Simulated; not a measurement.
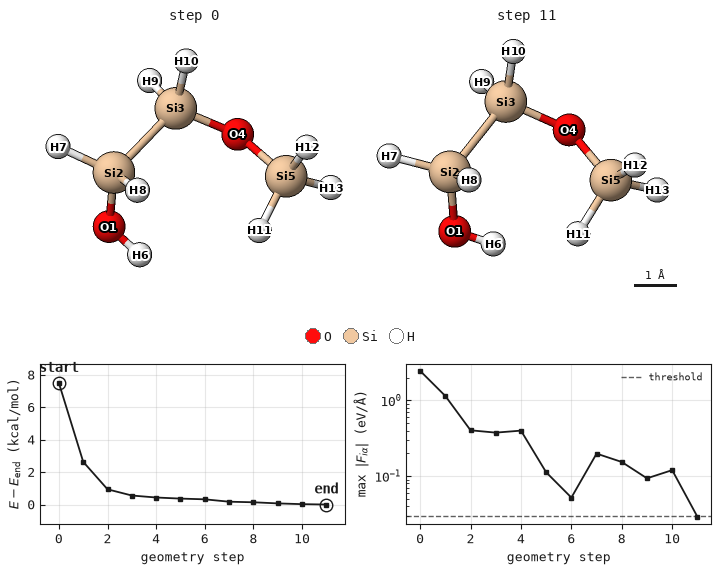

First and last geometry of a relaxation of Si3H8O2 (coarse preliminary run), with the history of the run. Style: ball-and-stick. Shown face on.

The start comes from a force field.

Level of theory: RKS PBE-D4/def2-SVP. (force threshold 0.03 eV/Å; at most 200 steps)

What do the curves and the structures tell?

Answer. It converged. The atom that moves furthest after the best rigid fit is H6 (0.58 Å). Largest moves by element: H 0.58 Å, O 0.36 Å, Si 0.20 Å. Some distances before and after: O1–Si2 1.597 → 1.690 Å, Si2–H8 1.460 → 1.515 Å, Si2–Si3 2.322 → 2.368 Å, Si3–H9 1.539 → 1.504 Å. Among the angles between lasting bonds that change: Si2–O1–H6 121.1° → 113.1°, Si2–Si3–O4 115.1° → 107.8°, O1–Si2–H8 107.7° → 112.3°. Among other motions, groups turn about O1–Si2 by about 20°. The energy falls by 7.49 kcal/mol in 11 geometry steps. The largest force component goes from 2.5 to 0.029 eV/Å.

Cost: the run behind this (13 atoms in its input) took 19 s (wall time) on 4 threads of Arm Neoverse V1. The host was shared with other jobs. The program was a development build.
